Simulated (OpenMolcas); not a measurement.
**A workflow on H4OSSi (SMILES O[SiH2]S)**

We compute the energy (UHF/ANO-RCC-VTZP), then a single-point energy (CASSCF(8,8)/ANO-RCC-VTZP), then the energy (CASSCF(8,8)/ANO-RCC-VTZP) of H4OSSi. 

The results are computed with OpenMolcas 26.06.

### Step 1. The system as given

H4OSSi: 7 atoms, total charge 0, spin state singlet. As SMILES, `O[SiH2]S`. The shape comes from GFN2-xTB, which is rough for such elements, and wasn't checked as a minimum.

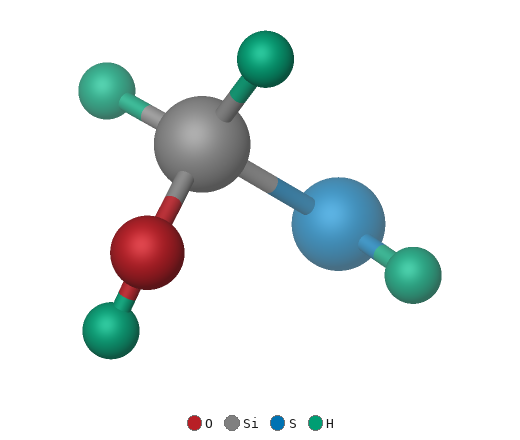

Viewed from a chosen angle; oxygen red, silicon grey, sulfur blue, hydrogen teal.

### Step 2. The energy at UHF/ANO-RCC-VTZP (DKH2, RICD fitting, scramble 0.25) (run 1)

struct.xyz

```xyz
7

O     -1.374270    -0.361540     0.185880
Si    -0.054430     0.575140     0.190000
S      1.597440    -0.431850    -0.764950
H     -1.737970    -0.762100    -0.600250
H     -0.195930     1.783080    -0.601500
H      0.210930     0.721610     1.605830
H      1.554240    -1.524340    -0.015000
```

step1.inp

```
&gateway
coord
struct.xyz
basis
ANO-RCC-VTZP
group
NoSym
ricd
&seward
&scf
uhf
scramble
0.25
prorbitals
1 2
```

The run is started by

```sh
$ export MOLCAS_MEM=1860
$ pymolcas step1.inp > step1.log
```

Standard output:

```text
--- Start Module: gateway ---

                                              &GATEWAY

                       available to each process: 1.9 GB of memory, 1 thread

++    Symmetry information:
      ---------------------

                    Character Table for C1

                             E
                    a        1  x, y, xy, Rz, z, xz, Ry, yz, Rx, I
--

++    Basis set information:
      ----------------------

      Basis set label: O.ANO-RCC...4S3P2D1F.

      Electronic valence basis set:
      ------------------
      Associated Effective Charge   8.000000 au
      Associated Actual Charge      8.000000 au
      Nuclear Model: Point charge

      Shell  nPrim  nBasis  Cartesian Spherical Contaminant
         s      14       4        X
         p       9       3        X
         d       4       2                 X
         f       3       1                 X

      Basis set label: SI.ANO-RCC...5S4P2D1F.

[... 161 lines left out ...]
      Nuclear repulsion energy =  154.44654054
[... 46 lines left out ...]
++ Convergence information
                               UHF SCF        iterations: Energy and convergence statistics
[... 17 lines left out ...]
       Convergence after  13 Iterations
[... 3 lines left out ...]
 *                                             SCF/KS-DFT Program, Final results                                             *
 *                                                       Final Results                                                       *
[... 298 lines left out ...]
      Title: Natural orbitals
[... 144 lines left out ...]
  146    5.8316    0.0000          2 O1     2s     (-1.481),     8 O1     2py    ( 1.146),     9 O1     3py    ( 1.369),    23 O1     4d2+   (-1.265),
[... 6 lines of this table left out ...]
                                  68 S3     4s     (-1.791),    99 H4     1s     (-2.195),   113 H5     1s     ( 2.116),   127 H6     1s     (-1.434),
                                 141 H7     1s     ( 1.523),

  149    6.7685    0.0000          8 O1     2py    (-1.664),   102 H4     2px    (-1.459),   104 H4     2py    ( 2.420),

--

++    Molecular properties:
      ---------------------

      Charge (e):
                      =   -0.0000
      Dipole Moment (debye):
      Origin of the operator (angstrom)=    0.3426   -0.0410   -0.1973
                   X= -1.0002E+00               Y= -1.5705E-01               Z= -3.1655E-01           Total=  1.0608E+00
      Quadrupole Moment (debye*angstrom):
      Origin of the operator (angstrom)=    0.3426   -0.0410   -0.1973
                  XX= -3.5490E+01              XY= -2.1540E-01              XZ=  4.0952E+00              YY= -3.1359E+01
                  YZ=  2.4343E-01              ZZ= -3.4991E+01
      In traceless form (debye*angstrom)
                  XX= -2.3149E+00              XY= -3.2310E-01              XZ=  6.1428E+00              YY=  3.8814E+00
                  YZ=  3.6514E-01              ZZ= -1.5665E+00
--

--- Stop Module: scf /rc=_RC_ALL_IS_WELL_ ---
--- Module scf spent 18 seconds ---

.##################.
.# Happy landing! #.
.##################.

    Timing: Wall=31.90 User=30.63 System=1.11
```

Run time: 32 s. Hardware: 1 thread of Intel Xeon Platinum 8259CL at 2.50GHz (Skylake/Cascade Lake), shared host; peak memory 0.17 GiB.

### Step 3. A single-point energy at CASSCF(8,8)/ANO-RCC-VTZP (DKH2, RICD fitting) (run 2)

struct.xyz is that of step 2.

step2.input

```
* H4OSSi CASSCF
&GATEWAY
COORD=struct.xyz
BASIS=ANO-RCC-VTZP
GROUP=NoSym
RICD
&SEWARD
&RASSCF
FILEORB=$CurrDir/step1.UnaOrb
SPIN=1
NACTEL=8 0 0
INACTIVE=17
RAS2=8
ORBLISTING=Nothing
```

The run is started by

```sh
$ export MOLCAS_MEM=1860
$ pymolcas step2.input > step2.log
```

Standard output:

```text
--- Start Module: gateway ---

                                              &GATEWAY

                       available to each process: 1.9 GB of memory, 1 thread

++    Symmetry information:
      ---------------------

                    Character Table for C1

                             E
                    a        1  x, y, xy, Rz, z, xz, Ry, yz, Rx, I
--

++    Basis set information:
      ----------------------

      Basis set label: O.ANO-RCC...4S3P2D1F.

      Electronic valence basis set:
      ------------------
      Associated Effective Charge   8.000000 au
      Associated Actual Charge      8.000000 au
      Nuclear Model: Point charge

      Shell  nPrim  nBasis  Cartesian Spherical Contaminant
         s      14       4        X
         p       9       3        X
         d       4       2                 X
         f       3       1                 X

      Basis set label: SI.ANO-RCC...5S4P2D1F.

[... 222 lines left out ...]
      Title:UHF natural orbitals
[... 17 lines left out ...]
      Convergence after 35 iterations
[... 10 lines left out ...]
      printout of CI-coefficients larger than  0.05 for root  1
[... 1 line left out ...]
      conf/sym  11111111     Coeff  Weight
[... 10 lines left out ...]
      *                                                    Final results                                                     *
[... 6 lines left out ...]
      RASSCF energy for state  1                   -765.61729356
[... 12 lines left out ...]
::    RASSCF root number  1 Total energy:   -765.61729356
[... 29 lines left out ...]
      Dipole Moment (debye):
[... 53 lines left out ...]
--

      Average orbitals are written to the RASORB file
      Natural orbitals for root   1 are written to the RASORB.1 file
      Spin density orbitals for root   1 are written to the SPDORB.1 file

--- Stop Module: rasscf /rc=_RC_ALL_IS_WELL_ ---
--- Module rasscf spent 1 minute 0 seconds ---

.##################.
.# Happy landing! #.
.##################.

    Timing: Wall=73.33 User=70.58 System=2.67
```

Wall time 74 s (1 thread of Intel Xeon Platinum 8259CL at 2.50GHz (Skylake/Cascade Lake), shared host); peak memory 0.17 GiB.

### Step 4. A single-point energy at CASSCF(8,8)/ANO-RCC-VTZP (DKH2, RICD fitting, population LoProp) (run 3)

struct.xyz is that of step 3.

step3.inp

```
* H4OSSi CASSCF
&gateway
coord=struct.xyz
basis=ANO-RCC-VTZP
group=NoSym
ricd
&seward
&rasscf
fileorb=$CurrDir/step2.RasOrb
spin=1
nactel=8 0 0
inactive=17
ras2=8
orblisting=Nothing
&loprop
nofield
```

The run is started by

```sh
$ export MOLCAS_MEM=1860
$ pymolcas step3.inp > step3.log
```

Standard output:

```text
--- Start Module: gateway ---

                                              &GATEWAY

                       available to each process: 1.9 GB of memory, 1 thread

++    Symmetry information:
      ---------------------

                    Character Table for C1

                             E
                    a        1  x, y, xy, Rz, z, xz, Ry, yz, Rx, I
--

++    Basis set information:
      ----------------------

      Basis set label: O.ANO-RCC...4S3P2D1F.

      Electronic valence basis set:
      ------------------
      Associated Effective Charge   8.000000 au
      Associated Actual Charge      8.000000 au
      Nuclear Model: Point charge

      Shell  nPrim  nBasis  Cartesian Spherical Contaminant
         s      14       4        X
         p       9       3        X
         d       4       2                 X
         f       3       1                 X

      Basis set label: SI.ANO-RCC...5S4P2D1F.

[... 161 lines left out ...]
      Nuclear repulsion energy =  154.44654054
[... 90 lines left out ...]
      printout of CI-coefficients larger than  0.05 for root  1
[... 12 lines left out ...]
      *                                                    Final results                                                     *
[... 19 lines left out ...]
::    RASSCF root number  1 Total energy:   -765.61729356
[... 87 lines left out ...]
      Spin density orbitals for root   1 are written to the SPDORB.1 file
[... 62 lines left out ...]
Dipole magnitude:  0.10000267
[... 41 lines left out ...]
Dipole magnitude:  0.07227812
[... 41 lines left out ...]
Dipole magnitude:  0.13190222
[... 41 lines left out ...]
Dipole magnitude:  0.42275064
[... 41 lines left out ...]
Dipole magnitude:  0.41060572
[... 41 lines left out ...]
Dipole magnitude:  0.44588080
[... 55 lines left out ...]
 *       Errors introduced by zeroing multipole moments greater than l =  1       *
[... 4 lines left out ...]
  m     Original       New            Error            Percent
[... 1 line left out ...]
 -2     -0.22472449      0.26638292     -0.49110742    218.54
 -1      0.18934535      0.98681505     -0.79746969    421.17
  0     -0.61942742     -0.41195095     -0.20747646     33.49
  1      2.90465495      3.82386797     -0.91921302     31.65
  2     -1.51822815     -0.98277855     -0.53544959     35.27

Root mean square =       0.64060124

 **********************************************************************************
 *       Errors introduced by zeroing multipole moments greater than l =  0       *
 **********************************************************************************

l=1

  m     Original       New            Error            Percent

 -1     -0.06165615      0.44970510     -0.51136124    829.38
  0     -0.12960185     -0.11566930     -0.01393255     10.75
  1     -0.33433102      0.08182588     -0.41615690    124.47

Root mean square =       0.38073219

l=2

  m     Original       New            Error            Percent

 -2     -0.22472449      0.07413157     -0.29885606    132.99
 -1      0.18934535      0.89739385     -0.70804849    373.95
  0     -0.61942742      0.10153816     -0.72096558    116.39
  1      2.90465495      3.26430162     -0.35964667     12.38
  2     -1.51822815     -2.04924565      0.53101750     34.98

Root mean square =       0.55168184
--- Stop Module: loprop /rc=_RC_ALL_IS_WELL_ ---

.##################.
.# Happy landing! #.
.##################.

    Timing: Wall=29.18 User=27.91 System=1.26
```

Run time: 30 s. Hardware: 1 thread of Intel Xeon Platinum 8259CL at 2.50GHz (Skylake/Cascade Lake), shared host; peak memory 0.16 GiB.

### Step 5. Outcome

| quantity | value |
| --- | --- |
| run 1, UHF/ANO-RCC-VTZP: total energy | -765.54694 Eh |
| run 1, UHF/ANO-RCC-VTZP: dipole moment | 1.06 D |
| run 1, UHF/ANO-RCC-VTZP: HOMO energy | -10.34 eV |
| run 1, UHF/ANO-RCC-VTZP: LUMO energy | 1.23 eV |
| run 1, UHF/ANO-RCC-VTZP: HOMO–LUMO gap | 11.57 eV |
| run 2, CASSCF(8,8)/ANO-RCC-VTZP: total energy | -765.61729 Eh |
| run 2, CASSCF(8,8)/ANO-RCC-VTZP: dipole moment (CASSCF density) | 0.92 D |

What this shows: Mulliken charges (run 1, UHF/ANO-RCC-VTZP) run from -0.42 on O1 to +0.27 on H4. Mulliken charges (run 2, CASSCF(8,8)/ANO-RCC-VTZP) run from -0.40 on O1 to +0.24 on H4; they depend strongly on the basis.
